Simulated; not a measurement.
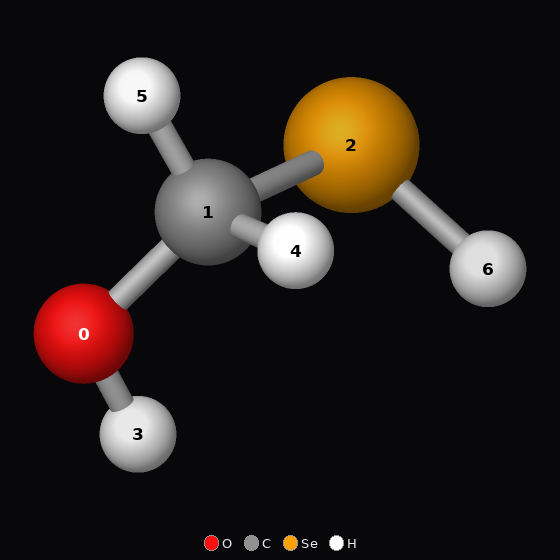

The structure as it stands in the input. Atoms are numbered from 0, in the order of the input.

The calculation was set up as follows.

```yaml
crystal:
  periodic: [false, false, false]
  atoms:
    - {symbol: O, position_ang: [-1.222557, 0.229581, -0.674686]}
    - {symbol: C, position_ang: [-0.123128, 0.502090, 0.128998]}
    - {symbol: Se, position_ang: [1.561806, -0.345219, -0.446035]}
    - {symbol: H, position_ang: [-1.354044, -0.721915, -0.711934]}
    - {symbol: H, position_ang: [-0.269840, 0.220871, 1.174866]}
    - {symbol: H, position_ang: [0.060869, 1.573544, 0.070830]}
    - {symbol: H, position_ang: [1.408193, -1.527052, 0.412361]}
basis:
  gaussian: {orbitals: "6-31G*"}
hamiltonian: {xc: {name: BLYP}}
md: {timestep: 0.5 fs, n_steps: 20, ensemble: nve, temperature: 300, initial_velocities: maxwell_boltzmann, seed: 170}
```

It was started with:

```sh
dft run in.yaml --threads 2 --pin off --events-out ev --progress --plain --max-ram 4352MiB
```

Result (its end):

```
mean field -68490.08177781 eV, -2516.9640810896 hartree, gradient 1.6e-5 eV, S^2 0.000000; 1 other end points of the search recorded, 0 dependent functions left out
the calculation of the forces begins
reference -68490.08202647 eV, -2516.9640902278 hartree; 26, 26 occupied and 47, 47 virtual orbitals, 854 factors
md step    20: t =    10.00 fs  T =   173.3 K  F+E_penalty+E_count = -68490.08177781 eV  E_kin = 0.111984 eV  conserved = -68489.96979408 eV  (47 SCF iters)
Total energy: -68490.08202647 eV, -2516.9640902278 hartree
Atom 0 at    -1.284921     0.236773    -0.711021 Å, force     1.516354     1.766118     1.003024 eV/Å
Atom 1 at    -0.124676     0.506884     0.158174 Å, force    -1.033052    -0.512958    -0.797747 eV/Å
Atom 2 at     1.576102    -0.347197    -0.447958 Å, force     0.297344    -0.916640     0.398329 eV/Å
Atom 3 at    -1.512121    -0.670017    -0.533302 Å, force    -0.409123    -1.487003     0.140408 eV/Å
Atom 4 at    -0.211083     0.163823     1.200003 Å, force    -0.462969     0.093115    -0.026685 eV/Å
Atom 5 at     0.063051     1.572314     0.134222 Å, force    -0.117353     0.471493    -0.112440 eV/Å
Atom 6 at     1.393599    -1.537027     0.524926 Å, force     0.208798     0.585875    -0.604890 eV/Å
Dipole moment:    -0.144410    -0.180273     0.363197 e Å
```

Self-consistency was reached.

Run time: the calculation behind this (7 atoms in its input) needed 18 s (wall time) on 2 threads of Arm Neoverse V2. The host was shared, and the program was a development build.
